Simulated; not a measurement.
## CsSnBr3: single-point calculation

CsSnBr3 (Pm-3m, 5 atoms in the cell), computed with DFT PBEsol, scalar-relativistic, plane waves, PAW, no spin polarisation.

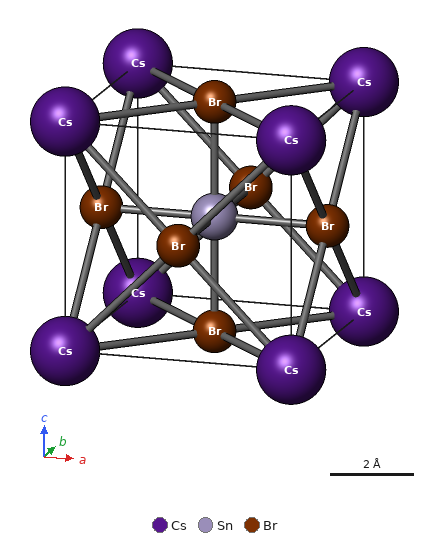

*The structure (ball-and-stick view of the cell of the calculation, seen slightly off an axis). An atom can appear more than once, as a periodic image.*

### Input file
```yaml
crystal:
  lattice:
    - [5.7802271028, 0.0, 0.0]
    - [0.0, 5.7802271028, 0.0]
    - [0.0, 0.0, 5.7802271028]
  atoms:
    - { symbol: Cs, position: [0.0, 0.0, 0.0] }
    - { symbol: Sn, position: [0.5, 0.5, 0.5] }
    - { symbol: Br, position: [0.5, 0.5, 0.0] }
    - { symbol: Br, position: [0.5, 0.0, 0.5] }
    - { symbol: Br, position: [0.0, 0.5, 0.5] }
basis:
  ecutwfc: 420
kpoints:
  mp_grid: { grid: [4, 4, 4] }
hamiltonian:
  xc: pbesol
scf:
  occupations: { method: gaussian, width: 0.05 }
output:
  forces: true
  stress: true
  eigenvalues: true
```

Hardware: 1 thread of Intel Xeon (Granite Rapids), 144 GiB of memory available, shared host.

Command:
```bash
dft run input.yaml --threads 1 --pin off --max-ram 1228MiB --backend cpu --events-out ev --progress --plain --runs-dir out
```

### What the program printed
```
Engine: dft, x86_64-unknown-linux-gnu
Pseudopotentials: kind: paw
Pseudopotential: Cs, paw, valence charge 9, recommended cutoff 420 eV (normal), Cs.paw
Pseudopotential: Sn, paw, valence charge 14, recommended cutoff 420 eV (normal), Sn.paw
Pseudopotential: Br, paw, valence charge 7, recommended cutoff 420 eV (normal), Br.paw
Functional definition: PBEsol
  exchange = pbesol_x
  correlation = pbesol_c
Crystal: 5 atoms, lattice volume = 193.123 Å³
Basis set: ecut = 420 eV, 3791 PW (Γ), exchange–correlation on 80×80×80 points (8 copies of the dense FFT grid, shifted against one another)
Bands: 27, of which v1, the nominal top of the filled ones, is band 22 counted from 1 (21 counted from 0)
Symmetry: 48 space group operations
Space group: Pm-3m (ITA 221), of the structure as read, at distance tolerance 5.8e-5 Å
k-points: 10 of 64
Non-local potential: Cs, projectors of the file, l = 0: 3, l = 1: 2, l = 2: 2, l = 3: 2
Non-local potential: Sn, projectors of the file, l = 0: 2, l = 1: 2, l = 2: 2, l = 3: 2
Non-local potential: Br, projectors of the file, l = 0: 2, l = 1: 2, l = 2: 2
PAW form: soft (Blöchl's): semilocal exchange-correlation on the pseudo side does not see the compensation charge
PAW frozen core: Cs, regenerated for the run's functional, and the local potential with it (the file was generated under x = pbe(κ = 0.804, μ = 0.2195149727645171), c = pbe(β = 0.06672455060314922))
PAW frozen core: Sn, regenerated for the run's functional, and the local potential with it (the file was generated under x = pbe(κ = 0.804, μ = 0.2195149727645171), c = pbe(β = 0.06672455060314922))
PAW frozen core: Br, regenerated for the run's functional, and the local potential with it (the file was generated under x = pbe(κ = 0.804, μ = 0.2195149727645171), c = pbe(β = 0.06672455060314922))
PAW one-centre angular grid: Cs, 194 points (default); XC on 64 Gauss nodes
PAW one-centre angular grid: Sn, 590 points (default); XC on 64 Gauss nodes
PAW one-centre angular grid: Br, 110 points (default); XC on 64 Gauss nodes
Initial density: superposition of atomic densities (neutral atoms: chi_scale 0, normalization atom), corrected by the library's trained network
Initial wavefunctions: pseudopotential atomic-orbital guess
Functional: x = pbesol(κ = 0.804, μ = 0.12345679012345678), c = pbesol(β = 0.046)
SCF iter   1: F=—  HF=-19751.000383 eV  |F-HF|=—  |Δ(HF+E_count)|=         —  Δρ=1.70e-3  dr2=7.69e-3  ethr=1.77e-3  ⟨swp⟩=7.2  Hψ=1382  notcnv=0
preconditioner: auto → Resta (q_TF=auto, 2.132 Å⁻¹)  ε∞=3.7  [insulator: Δε(μ)=0.249 eV  Ē_g=8.244 eV  σ=0.050 eV  W_gap=1.00  n_scr=26 (ndim 8)  ℏωp=13.6 eV  f_vac=0.042  D(μ)=0.00/eV (n_scr^D=0)  ε∞_Penn≈3.7]
SCF iter   2: F=—  HF=-19750.999253 eV  |F-HF|=—  |Δ(HF+E_count)|=   1.13e-3  Δρ=9.66e-4  dr2=3.10e-3  ethr=1.75e-5  ⟨swp⟩=2.3  Hψ=523  notcnv=0  defer=1
SCF iter   3: F=—  HF=-19750.998765 eV  |F-HF|=—  |Δ(HF+E_count)|=   4.87e-4  Δρ=3.01e-4  dr2=2.11e-4  ethr=7.04e-6  ⟨swp⟩=2.0  Hψ=487  notcnv=0  defer=2
SCF iter   4: F=—  HF=-19750.998748 eV  |F-HF|=—  |Δ(HF+E_count)|=   1.69e-5  Δρ=1.82e-4  dr2=7.95e-5  ethr=4.79e-7  ⟨swp⟩=2.0  Hψ=472  notcnv=0  defer=2
SCF iter   5: F=—  HF=-19750.998721 eV  |F-HF|=—  |Δ(HF+E_count)|=   2.77e-5  Δρ=3.05e-5  dr2=4.96e-6  ethr=1.81e-7  ⟨swp⟩=2.0  Hψ=465  notcnv=0  defer=2
SCF iter   6: F=—  HF=-19750.998722 eV  |F-HF|=—  |Δ(HF+E_count)|=   1.06e-6  Δρ=8.51e-6  dr2=2.92e-7  ethr=1.13e-8  ⟨swp⟩=2.3  Hψ=460  notcnv=0  defer=2
SCF iter   7: F=-19750.998722 eV  HF=-19750.998722 eV  |F-HF|=1.30e-8  |Δ(HF+E_count)|=   2.98e-7  Δρ=2.20e-6  dr2=1.09e-8  ethr=2.27e-10  ⟨swp⟩=10.9  Hψ=1438  notcnv=0
SCF 1 converged in 7 iterations: F = -19750.998722 eV  dr2 = 1.09e-8
  greatest PAW one-centre occupation: 0.993 electrons in one spin orbital (limit 2), on the Sn atom at site 1 (counted from 0), in its partial waves of l = 2
```

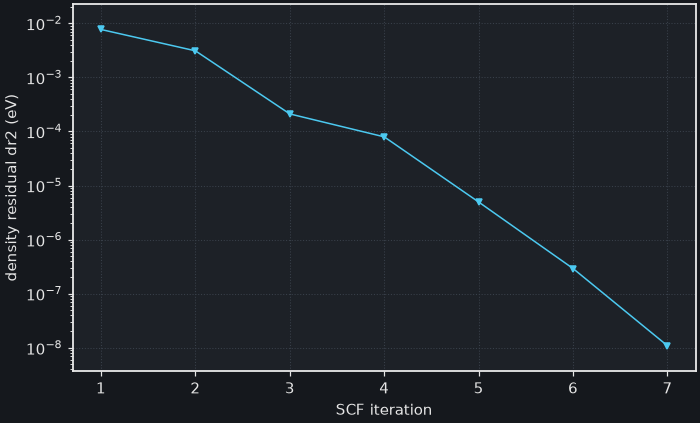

*Convergence of the self-consistent field: density residual dr2 against the SCF iteration.*

The residual falls at every step.

```
SCF converged after 7 iterations
Free energy (F): -19750.998722 eV
Harris-Foulkes:  -19750.998722 eV  (|F-HF|=1.30e-8)
Internal energy: -19750.998720 eV  (E = F + TS)
E sigma→0 (E₀):  -19750.998721 eV
Entropy (-TS):   -0.000002 eV (-0.000 meV/atom)
Fermi energy:    5.007994 eV
--- Per-component energies (eV) ---
  E_band       = -281.595688
  E_kinetic    = 727.497109
  E_local      = -2503.668936  (includes V_loc(G=0)·N_el)
  E_nonlocal   = 211.670584
  E_hartree    = 1110.972108
  E_xc         = -1337.724118
  E_vxc        = -535.516602  (∫ρ·V_xc dr)
  E_paw        = -15652.407515  (= ΣΔE_a)
  E_vpaw       = -403.525273  (= ΣTr[D̂ρ^β])
  E_aug_tail   = -0.000003  (compensation charges beyond the density's cutoff)
  E_ewald      = -2308.043760
  E_core_change = 0.705811  (= ΣΔE_core)
  E_smearing   = -0.000002  (= −TS)
  E_closure    = 0.000000  (closes the sum)
  Σ components = -19750.998722   (vs F -19750.998722, Δ=0.00e0)
--- Forces (eV/Å), atoms counted from 1 ---
  atom   1  Cs    -0.00000000     0.00000000     0.00000000
  atom   2  Sn     0.00000000     0.00000000    -0.00000000
  atom   3  Br    -0.00000000     0.00000000     0.00000000
  atom   4  Br    -0.00000000     0.00000000    -0.00000000
  atom   5  Br     0.00000000     0.00000000     0.00000000
  max |Σ_I F_I| component: 5.74e-29 eV/Å
--- Stress (GPa, compression-positive) ---
        0.020712       0.000000       0.000000
       -0.000000       0.020712      -0.000000
        0.000000      -0.000000       0.020712
  P = ⅓ Tr σ = 0.0207 GPa (0.207 kbar)
--- Band table (eV; the first three rows and the last of 10) ---
  k-point 0: bands = ["-17.5071", "-17.3781", "-17.3781", "-17.3423", "-17.3423", "-17.3423", "-11.0356", "-10.4532", "-10.4532", "-4.2927", "-4.2927", "-4.2927", "-1.5566", "-0.6836", "-0.6836", "-0.6836", "1.6501", "1.6501", "1.6501", "1.8001", "1.8001", "1.8001", "6.8273", "7.8628", "7.8628", "8.5027", "8.5027"]
  k-point 1: bands = ["-17.5064", "-17.3781", "-17.3744", "-17.3424", "-17.3424", "-17.3423", "-10.9727", "-10.5363", "-10.4520", "-4.2840", "-4.2840", "-4.2832", "-2.3618", "-0.6380", "-0.6380", "0.4935", "1.5637", "1.5637", "1.5726", "1.7257", "1.7257", "1.9228", "7.4425", "8.0041", "8.2727", "8.3463", "8.7356"]
  k-point 2: bands = ["-17.5057", "-17.3781", "-17.3708", "-17.3425", "-17.3425", "-17.3423", "-10.8672", "-10.6620", "-10.4508", "-4.2751", "-4.2751", "-4.2743", "-2.7465", "-0.5888", "-0.5888", "0.9226", "1.4627", "1.4627", "1.4993", "1.6668", "1.6668", "2.7720", "6.2050", "8.3306", "8.9213", "8.9800", "9.1450"]
  k-point 9: bands = ["-17.5034", "-17.3670", "-17.3670", "-17.3428", "-17.3428", "-17.3428", "-10.6580", "-10.6580", "-10.6580", "-4.3374", "-4.3374", "-4.3374", "-4.2609", "0.8470", "0.8470", "0.8470", "1.3703", "1.3703", "2.1859", "2.1859", "2.1859", "4.8862", "5.1399", "5.1399", "5.1399", "8.3284", "8.9947"]
```

### Key numbers

```csv
quantity,value
outcome,converged
space group (tolerance 0.01 Å),Pm-3m (221)
electrons treated,44
free energy,−19750.9987 eV
Fermi energy,5.008 eV
gap on the k-point mesh,0.25 eV
pressure,0.02 GPa
largest force (length of the vector),under 0.001 eV/Å
wall time,2.7 s
peak memory,0.48 GiB
```
